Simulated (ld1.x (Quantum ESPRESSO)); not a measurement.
# A TM potential for Eu, from input to tests

Task: generate the file, and judge it by its errors in other configurations, its logarithmic derivatives, its ghosts and its cutoff.

The numbers are computed with ld1.x (Quantum ESPRESSO) 7.5 (PBEsol, scalar-relativistic, spin-unpolarised reference atom).

## 1. Settings

The settings as typed:

| Quantity | Value |
| --- | --- |
| element | europium (Eu, Z = 63) |
| type | norm-conserving Troullier–Martins (Kleinman–Bylander form) |
| frozen core | [Xe] |
| valence charge | 9 |
| reference configuration | 4f7 5d0 6s1 6p0 (charge +1) |
| partial waves | 6s (bound): rc 3.40 bohr; 5d (bound, empty): rc 2.65 bohr; 4f (bound): rc 0.75 bohr; 6p (bound, empty): rc 4.20 bohr |
| local potential | the p channel |
| core correction | not asked for |

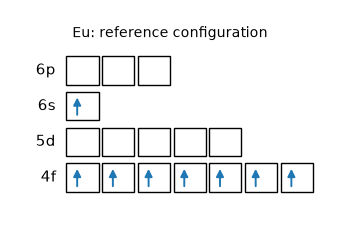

The outer shells as boxes. The arrows follow Hund's rule for the drawing; the calculation itself is spin-unpolarised.

## 2. The generation run

Eu.in reads:

```
 &input
   title='Eu', zed=63., rel=1, dft='PBESOL', iswitch=3,
   config='[Xe] 4f7 5d0 6s1 6p0',
   nld=4, rlderiv=4.55, eminld=-3.0, emaxld=5.0, deld=0.02
 /
 &inputp
   pseudotype=2, tm=.true., lloc=1,
   nlcc=.false.,
   file_pseudopw='Eu.UPF', file_wfcaegen='ae.wfc', file_wfcncgen='nc.wfc', file_beta='beta', file_chi='chi'
 /
4
6S  1  0   1.00   0.00  3.40  3.40  0.0
5D  3  2   0.00   0.00  2.65  2.65  0.0
4F  4  3   7.00   0.00  0.75  0.75  0.0
6P  2  1   0.00   0.00  4.20  4.20  0.0
 &test
   configts(1)='4f7 5d0 6s1 6p0'
 /
```

Run with:

```bash
$ ld1.x < Eu.in > Eu.out
```

The output, Eu.out (without the banner and most projector matrices):

```text
     Program LD1 v.7.5
     --------------------------- All-electron run ----------------------------

     Eu
     scalar relativistic calculation

     atomic number is 63.00
     dft =PBESOL   lsd =0 sic =0 latt =0  beta=0.20 tr2=1.0E-14
     Exchange-correlation= PBESOL
                           (   1   4  10   8   0   0   0)
     mesh =1261 r(mesh) = 100.16965 a.u. xmin = -7.00 dx = 0.01250
     1 Ry =  13.60569312 eV, c = 137.03599908

     n l     nl                  e(Ry)          e(Ha)          e(eV)
     1 0     1S 1( 2.00)     -3554.1885     -1777.0942    -48357.1974
     2 0     2S 1( 2.00)      -584.0448      -292.0224     -7946.3342
     2 1     2P 1( 6.00)      -520.4594      -260.2297     -7081.2110
     3 0     3S 1( 2.00)      -128.8572       -64.4286     -1753.1915
     3 1     3P 1( 6.00)      -109.0725       -54.5363     -1484.0074
     4 0     4S 1( 2.00)       -25.9265       -12.9633      -352.7484
     4 1     4P 1( 6.00)       -19.4185        -9.7093      -264.2023
     3 2     3D 1(10.00)       -82.6157       -41.3078     -1124.0432
     5 0     5S 1( 2.00)        -3.7457        -1.8728       -50.9625
     5 1     5P 1( 6.00)        -2.2079        -1.1040       -30.0402
     4 2     4D 1(10.00)       -10.3558        -5.1779      -140.8979
     4 3     4F 1( 7.00)        -0.6580        -0.3290        -8.9526
     5 2     5D 1( 0.00)        -0.5249        -0.2625        -7.1419
     6 0     6S 1( 1.00)        -0.6263        -0.3131        -8.5209
     6 1     6P 1( 0.00)        -0.3899        -0.1950        -5.3049

     final scf error:  8.7E-15 reached in  35 iterations

     Etot =  -21680.166761 Ry,  -10840.083381 Ha, -294973.695806 eV

     Ekin =   23226.856216 Ry,   11613.428108 Ha,  316017.477889 eV
     Encl =  -52826.108003 Ry,  -26413.054001 Ha, -718735.814366 eV
     Eh   =    8395.253723 Ry,    4197.626861 Ha,  114223.245840 eV
     Exc  =    -476.168697 Ry,    -238.084349 Ha,   -6478.605169 eV

     normalization and overlap integrals

     s(1S/1S) =  1.000000  <r> =   0.0223  <r2> =    0.0007  r(max) =   0.0142
     s(2S/2S) =  1.000000  <r> =   0.0951  <r2> =    0.0107  r(max) =   0.0806
     s(2P/2P) =  1.000000  <r> =   0.0839  <r2> =    0.0086  r(max) =   0.0652
     s(3S/3S) =  1.000000  <r> =   0.2497  <r2> =    0.0712  r(max) =   0.2304
     s(3P/3P) =  1.000000  <r> =   0.2481  <r2> =    0.0713  r(max) =   0.2247
     s(4S/4S) =  1.000000  <r> =   0.5662  <r2> =    0.3618  r(max) =   0.5256
     s(4P/4P) =  1.000000  <r> =   0.5996  <r2> =    0.4090  r(max) =   0.5526
     s(3D/3D) =  1.000000  <r> =   0.2260  <r2> =    0.0600  r(max) =   0.1839
     s(5S/5S) =  1.000000  <r> =   1.3801  <r2> =    2.1443  r(max) =   1.2298
     s(5P/5P) =  1.000000  <r> =   1.6255  <r2> =    3.0054  r(max) =   1.4111
     s(4D/4D) =  1.000000  <r> =   0.6544  <r2> =    0.4972  r(max) =   0.5737
     s(4F/4F) =  1.000000  <r> =   0.9668  <r2> =    1.2898  r(max) =   0.5956
     s(5D/5D) =  1.000000  <r> =   2.8066  <r2> =    9.4567  r(max) =   2.0790
     s(6S/6S) =  1.000000  <r> =   3.8466  <r2> =   16.6314  r(max) =   3.3850
     s(6P/6P) =  1.000000  <r> =   4.9266  <r2> =   27.3049  r(max) =   4.2925

     ------------------------ End of All-electron run ------------------------

     --------------------- Generating NC pseudopotential ---------------------

      Generating local pot.: lloc=1, matching radius rcloc =   4.2000

      Wfc   6S  rcut= 3.428  Using Troullier-Martins method

      Wfc   5D  rcut= 2.669  Using Troullier-Martins method

      Wfc   4F  rcut= 0.746  Using Troullier-Martins method

     ------------------- End of pseudopotential generation -------------------

     [... the all-electron block is printed once more ...]


     Computing logarithmic derivative in   4.54094
     Message from routine run_pseudo:
     Warning: convergence not achieved
     Computing logarithmic derivative in   4.54094
     Computing the partial wave expansion
     R is outside the sphere for l=    0 j= 0.00
       no projector for channel:   1
     R is outside the sphere for l=    2 j= 0.00
     R is outside the sphere for l=    3 j= 0.00

     ---------------------- Testing the pseudopotential ----------------------

     Eu
     scalar relativistic calculation

     atomic number is 63.00   valence charge is  9.00
     dft =PBESOL   lsd =0 sic =0 latt =0  beta=0.20 tr2=1.0E-14
     mesh =1261 r(mesh) = 100.16965 xmin = -7.00 dx = 0.01250

     n l     nl             e AE (Ry)        e PS (Ry)    De AE-PS (Ry)
     4 3     4F   1( 7.00)       -0.65801       -0.65722       -0.00078
     3 2     5D   1( 0.00)       -0.52492       -0.52490       -0.00002
     1 0     6S   1( 1.00)       -0.62627       -0.62626       -0.00001
     2 1     6P   1( 0.00)       -0.38991       -0.38990       -0.00001

     eps = 5.4E-10  iter =201

     Etot =  -21680.166761 Ry,  -10840.083381 Ha, -294973.695806 eV
     Etotps =   -54.399988 Ry,     -27.199994 Ha,    -740.149545 eV

     Ekin =     230.702457 Ry,     115.351229 Ha,    3138.866839 eV
     Encl =     -92.723366 Ry,     -46.361683 Ha,   -1261.565669 eV
     Ehrt =      52.327756 Ry,      26.163878 Ha,     711.955390 eV
     Ecxc =     -10.390708 Ry,      -5.195354 Ha,    -141.372786 eV
     Epseu=    -234.316127 Ry,    -117.158064 Ha,   -3188.033319 eV

     ---------------------- End of pseudopotential test ----------------------
```

It took 5.9 s on 1 thread of Neoverse-N1, shared host. (Generation and the later configuration tests together.)

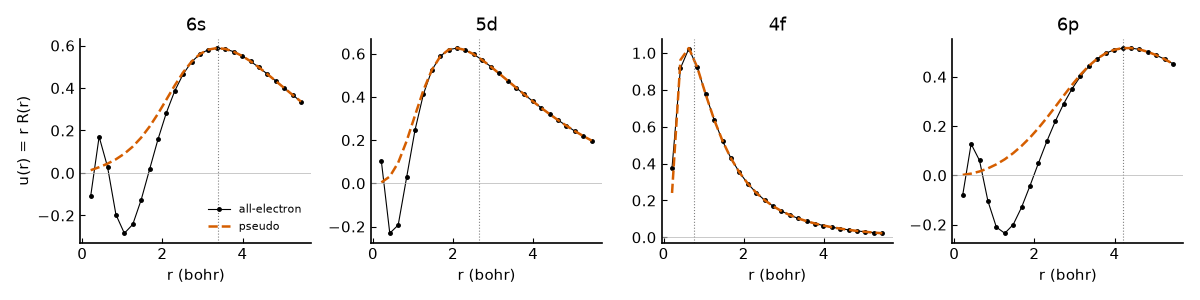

All-electron and pseudo partial waves (6s, 5d, 4f, 6p), with the matching radii dotted. The curves join 26 sampled radii, too few to resolve the innermost nodes.

## 3. Transferability test

Eu.test.in reads:

```
 &input
   title='Eu', zed=63., rel=1, dft='PBESOL', iswitch=2,
   config='[Xe] 4f7 5d0 6s1 6p0'
 /
 &test
   file_pseudo='Eu.UPF', nconf=8,
   configts(1)='4f7 5d0 6s1 6p0',
   configts(2)='4f7 5d0 6s2 6p0',
   configts(3)='4f7 5d0 6s0 6p0',
   configts(4)='4f6 5d0 6s0 6p0',
   configts(5)='4f6 5d0 6s2 6p0',
   configts(6)='4f6 5d1 6s1 6p0',
   configts(7)='4f7 5d0 6s1 6p1',
   configts(8)='4f7 5d0.5 6s1.5 6p0'
 /
```

Run with:

```bash
$ ld1.x < Eu.test.in > Eu.test.out
```

Eu.test.out, the pseudopotential blocks, each with the warnings that came before it:

```text
     Warning: convergence not achieved
     ---------------------- Testing the pseudopotential ----------------------

     Eu
     scalar relativistic calculation

     atomic number is 63.00   valence charge is  9.00
     dft =PBESOL   lsd =0 sic =0 latt =0  beta=0.20 tr2=1.0E-14
     mesh =1261 r(mesh) = 100.16965 xmin = -7.00 dx = 0.01250

     n l     nl             e AE (Ry)        e PS (Ry)    De AE-PS (Ry)
     4 3     4F   1( 7.00)       -0.65801       -0.65722       -0.00078
     3 2     5D   1( 0.00)       -0.52492       -0.52490       -0.00002
     1 0     6S   1( 1.00)       -0.62627       -0.62626       -0.00001
     2 1     6P   1( 0.00)       -0.38991       -0.38990       -0.00001

     eps = 2.8E-11  iter =201

     Etot =  -21680.166761 Ry,  -10840.083381 Ha, -294973.695806 eV
     Etotps =   -54.399988 Ry,     -27.199994 Ha,    -740.149545 eV

     Ekin =     230.702457 Ry,     115.351229 Ha,    3138.866839 eV
     Encl =     -92.723366 Ry,     -46.361683 Ha,   -1261.565669 eV
     Ehrt =      52.327756 Ry,      26.163878 Ha,     711.955390 eV
     Ecxc =     -10.390708 Ry,      -5.195354 Ha,    -141.372786 eV
     Epseu=    -234.316127 Ry,    -117.158064 Ha,   -3188.033320 eV

     ---------------------- End of pseudopotential test ----------------------

     Warning: convergence not achieved
     Warning: n=4, l=3 expected 0 nodes, found 1
     ---------------------- Testing the pseudopotential ----------------------

     Eu
     [...]
     n l     nl             e AE (Ry)        e PS (Ry)    De AE-PS (Ry)
     4 3     4F   1( 7.00)       -0.20258       -0.20391        0.00133
     3 2     5D   1( 0.00)       -0.11575       -0.11705        0.00130
     1 0     6S   1( 2.00)       -0.26760       -0.26763        0.00003
     2 1     6P   1( 0.00)       -0.08668       -0.08576       -0.00092

     eps = 5.0E-10  iter =201

     Etot =  -21680.610364 Ry,  -10840.305182 Ha, -294979.731335 eV
     Etotps =   -54.844183 Ry,     -27.422092 Ha,    -746.193130 eV
     dEtot_ae =      -0.443603 Ry
     dEtot_ps =      -0.444195 Ry,   Delta E=       0.000592 Ry

     [...]
     ---------------------- End of pseudopotential test ----------------------

     ---------------------- Testing the pseudopotential ----------------------

     Eu
     [...]
     n l     nl             e AE (Ry)        e PS (Ry)    De AE-PS (Ry)
     4 3     4F   1( 7.00)       -1.18888       -1.18248       -0.00640  !
     3 2     5D   1( 0.00)       -0.99657       -0.97210       -0.02447  !
     1 0     6S   1( 0.00)       -1.01370       -0.97528       -0.03842  !
     2 1     6P   1( 0.00)       -0.71589       -0.68328       -0.03260  !

     eps = 8.8E-15  iter =  7

     Etot =  -21679.348672 Ry,  -10839.674336 Ha, -294962.565144 eV
     Etotps =   -53.594722 Ry,     -26.797361 Ha,    -729.193347 eV
     dEtot_ae =       0.818089 Ry
     dEtot_ps =       0.805266 Ry,   Delta E=       0.012823 Ry

     [...]
     ---------------------- End of pseudopotential test ----------------------

     ---------------------- Testing the pseudopotential ----------------------

     Eu
     [...]
     n l     nl             e AE (Ry)        e PS (Ry)    De AE-PS (Ry)
     4 3     4F   1( 6.00)       -2.43627       -2.78695        0.35067  !
     3 2     5D   1( 0.00)       -1.80325       -1.82027        0.01703  !
     1 0     6S   1( 0.00)       -1.62093       -1.60635       -0.01458  !
     2 1     6P   1( 0.00)       -1.23618       -1.18502       -0.05116  !

     eps = 5.1E-15  iter =  7

     Etot =  -21677.552238 Ry,  -10838.776119 Ha, -294938.123406 eV
     Etotps =   -51.633370 Ry,     -25.816685 Ha,    -702.507787 eV
     dEtot_ae =       2.614523 Ry
     dEtot_ps =       2.766618 Ry,   Delta E=      -0.152095 Ry

     [...]
     ---------------------- End of pseudopotential test ----------------------

     Warning: convergence not achieved
     ---------------------- Testing the pseudopotential ----------------------

     Eu
     [...]
     n l     nl             e AE (Ry)        e PS (Ry)    De AE-PS (Ry)
     4 3     4F   1( 6.00)       -1.25038       -1.55101        0.30063  !
     3 2     5D   1( 0.00)       -0.73415       -0.77165        0.03750  !
     1 0     6S   1( 2.00)       -0.74333       -0.74525        0.00192
     2 1     6P   1( 0.00)       -0.46600       -0.45247       -0.01353  !

     eps = 1.1E-11  iter =201

     Etot =  -21679.906150 Ry,  -10839.953075 Ha, -294970.150007 eV
     Etotps =   -53.993673 Ry,     -26.996836 Ha,    -734.621340 eV
     dEtot_ae =       0.260611 Ry
     dEtot_ps =       0.406316 Ry,   Delta E=      -0.145704 Ry

     [...]
     ---------------------- End of pseudopotential test ----------------------

     Warning: convergence not achieved
     ---------------------- Testing the pseudopotential ----------------------

     Eu
     [...]
     n l     nl             e AE (Ry)        e PS (Ry)    De AE-PS (Ry)
     4 3     4F   1( 6.00)       -1.07952       -1.34756        0.26804  !
     3 2     5D   1( 1.00)       -0.62397       -0.67252        0.04855  !
     1 0     6S   1( 1.00)       -0.67389       -0.67738        0.00350
     2 1     6P   1( 0.00)       -0.41652       -0.40657       -0.00995  !

     eps = 9.6E-10  iter =201

     Etot =  -21679.876025 Ry,  -10839.938012 Ha, -294969.740138 eV
     Etotps =   -54.004412 Ry,     -27.002206 Ha,    -734.767452 eV
     dEtot_ae =       0.290736 Ry
     dEtot_ps =       0.395577 Ry,   Delta E=      -0.104840 Ry

     [...]
     ---------------------- End of pseudopotential test ----------------------

     Warning: convergence not achieved
     ---------------------- Testing the pseudopotential ----------------------

     Eu
     [...]
     n l     nl             e AE (Ry)        e PS (Ry)    De AE-PS (Ry)
     4 3     4F   1( 7.00)       -0.29955       -0.30638        0.00683  !
     3 2     5D   1( 0.00)       -0.18776       -0.18940        0.00164
     1 0     6S   1( 1.00)       -0.32070       -0.32049       -0.00021
     2 1     6P   1( 1.00)       -0.13123       -0.13073       -0.00049

     eps = 2.1E-10  iter =201

     Etot =  -21680.425224 Ry,  -10840.212612 Ha, -294977.212378 eV
     Etotps =   -54.658258 Ry,     -27.329129 Ha,    -743.663484 eV
     dEtot_ae =      -0.258463 Ry
     dEtot_ps =      -0.258270 Ry,   Delta E=      -0.000194 Ry

     [...]
     ---------------------- End of pseudopotential test ----------------------

     Warning: convergence not achieved
     ---------------------- Testing the pseudopotential ----------------------

     Eu
     [...]
     n l     nl             e AE (Ry)        e PS (Ry)    De AE-PS (Ry)
     4 3     4F   1( 7.00)       -0.16199       -0.14990       -0.01209  !
     3 2     5D   1( 0.50)       -0.09357       -0.09483        0.00126
     1 0     6S   1( 1.50)       -0.25327       -0.25310       -0.00018
     2 1     6P   1( 0.00)       -0.08056       -0.07984       -0.00071

     eps = 7.2E-10  iter =201

     Etot =  -21680.532405 Ry,  -10840.266203 Ha, -294978.670647 eV
     Etotps =   -54.766866 Ry,     -27.383433 Ha,    -745.141172 eV
     dEtot_ae =      -0.365644 Ry
     dEtot_ps =      -0.366878 Ry,   Delta E=       0.001234 Ry

     [...]
     ---------------------- End of pseudopotential test ----------------------
```

The tests as a table, with energies relative to 4f7 5d0 6s1 6p0. A star marks tests that logged a warning.

```csv
valence configuration,charge,ΔE all-electron (eV),error AE − PS (meV)
4f7 5d0 6s2 6p0 *,0,-6.036,+8.1
4f7 5d0 6s0 6p0,+2,11.131,+174
4f6 5d0 6s0 6p0,+3,35.572,-2069
4f6 5d0 6s2 6p0 *,+1,3.546,-1982
4f6 5d1 6s1 6p0 *,+1,3.956,-1426
4f7 5d0 6s1 6p1 *,0,-3.517,-2.6
4f7 5d0.5 6s1.5 6p0 *,0,-4.975,+17
```

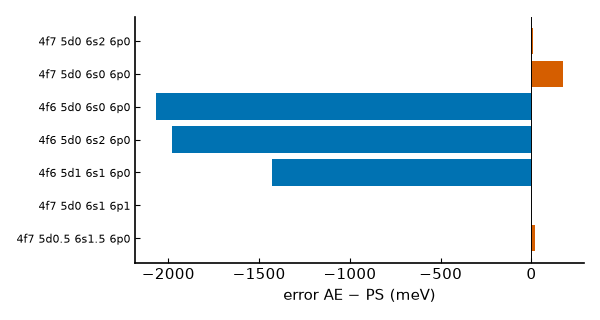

Error of the potential in each test configuration.

## 4. Logarithmic derivatives

Taken from the files of the generation run. The phase is arctan(r·u′/u) with u = r·R, unwrapped, with energies in Ry. A pole is an energy at which the radial function vanishes at the test radius. The pseudo phase is shifted by a multiple of π to meet the all-electron one at the reference energy. Levels narrower than the energy grid can be missing from the poles. The last column is the largest difference on the grid between −1 and +1 Ry.

```tsv
channel	radius (bohr)	reference (Ry)	poles AE	poles PS	window around the reference with phases within 0.05 rad (Ry)	largest difference near zero (rad)
s	4.54	-0.63	-0.21, 2.57	-0.22, 1.25, 3.75	below 0.3	2.029
p	4.54	-0.39	-2.21, 0.37, 3.34	0.32, 2.43	-2.2 to 0.8	0.065
d	4.54	-0.52	-0.41, 1.52, 4.75	-0.40, 2.11	below 0.0	0.810
f	4.54	-0.66	-0.64, 1.04, 3.37	-0.65, 1.73	not even at the reference energy	1.037
```

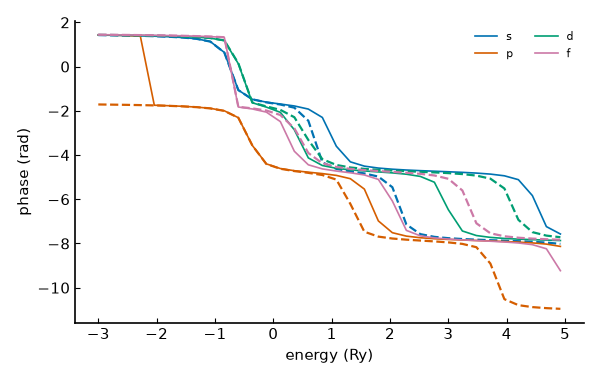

All-electron (solid) and pseudo (dashed) phases against energy.

## 5. Plane-wave convergence, by spherical Bessel functions

A separate test, outside the generator: the pseudo-atom's Hamiltonian at the reference potential is diagonalised in spherical Bessel functions j_l(qr) that vanish at 20 bohr, with q² up to the cutoff.

Even at 400 Ry an occupied level stays 13 mRy from its reference, so no cutoffs are read. The ghost test is not conclusive.

## 6. Results

| quantity | value |
| --- | --- |
| cutoffs | not determined |
| bound ghosts | not determined |
| largest miss of a reference level | 11 meV (4f) |
| largest test error (AE − PS) | -2069 meV, for 4f6 5d0 6s0 6p0 |
| largest phase difference near zero energy, channels read | 2.029 rad |

The worst unpolarised test, 4f6 5d0 6s0 6p0, is off by 2069 meV on 35.6 eV; by total energies transferability rates as poor. Even at 400 Ry an occupied level stays 13 mRy from its reference, so no cutoffs are read. Ghosts could not be judged. Of the channels read, s scatters worst near zero energy, by up to 2.03 rad. The pseudo curves have a pole with no partner nearby in the atom's: s at 1.25 Ry. At positive energy that is a spurious or a displaced resonance. These are tests on the free atom; a crystal test is still owed.
